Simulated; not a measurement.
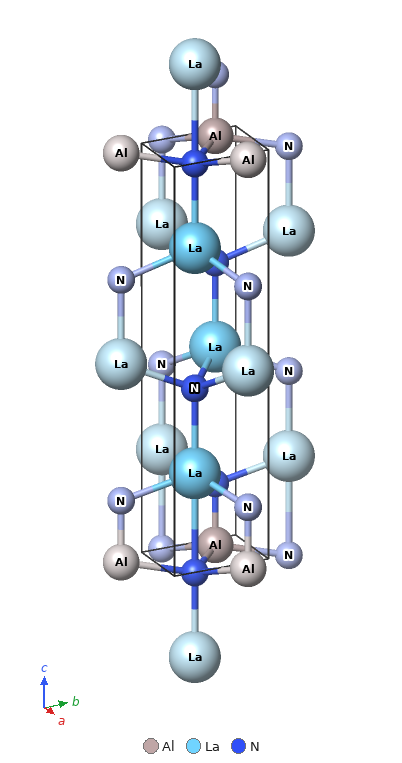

Shown here is a ball-and-stick view of the crystal, taken slightly off an axis. The frame is the conventional unit cell; atoms at its boundary are shown with their periodic copies. Neighbours across the faces are drawn wherever a bond reaches them, in fainter colours.

La$_{3}$AlN$_{4}$, space group P3m1 (No. 156), a = 3.836 Å, b = 3.836 Å, c = 12.125 Å, α = 90.00°, β = 90.00°, γ = 120.00°. The structure was taken from a structure type filled with these elements by a generator (whether the compound takes this form wasn't checked). Earlier steps of the study, as a rule a relaxation of our own, may have changed the cell and positions, so they can lie some per cent off the listed ones. It was the input of a calculation with the program.

This one geometry was computed with an electronic-structure code (DFT, plane waves, PAW) at five levels of theory: HSE06, PBE0, PBE, PBE with spin-orbit coupling and r2SCAN. It was relaxed beforehand with r2SCAN.

### Which level gives the highest pressure at this volume, and what does that say about its equilibrium volume?

Highest: PBE (0.9 GPa) and PBE with spin-orbit coupling (0.8 GPa), which points to the largest equilibrium volume. Lowest, with the smallest volume: HSE06 (-0.9 GPa) and PBE0 (-0.8 GPa). Levels within 0.5 GPa of each other can't be told apart.

### How does the band gap change with the level of theory?

PBE with spin-orbit coupling: a gap of 0.38 eV, indirect; PBE: a gap of 0.40 eV, indirect; r2SCAN: a gap of 0.65 eV, indirect; HSE06: a gap of 1.26 eV, indirect; PBE0: a gap of 1.93 eV, indirect.

### Collect the results in a table.

| level | cutoff (eV) | k-mesh of the run's cell | gap (eV) | pressure (GPa) |
| --- | --- | --- | --- | --- |
| HSE06 | 420 | 6×6×2 | 1.26 | -0.9 |
| PBE0 | 420 | 6×6×2 | 1.93 | -0.8 |
| PBE | 420 | 12×12×2 | 0.40 | 0.9 |
| PBE with spin-orbit coupling | 420 | 12×12×2 | 0.38 | 0.8 |
| r2SCAN | 500 | 12×12×2 | 0.65 | 0.0 |

Gaps are taken on the k-mesh, the band path or extra points of each run.

Timing: 5 timed runs behind this (inputs of 8 atoms) needed 4.4 to 90 s of wall time each (median 23 s), on 4 threads of AMD EPYC 9R45 (Zen 5). Of these: PBE band structure, 4.4 s; r2SCAN single point, 5.6 s; PBE0 single point, 90 s; HSE06 single point, 90 s. Launch command: `dft run input.yaml --threads 4 --pin off --max-ram 6451MiB --backend cpu --events-out ev --progress --plain --runs-dir out`. The times give a sense of scale, and aren't a controlled comparison. The hosts were shared, and the program was a development build.
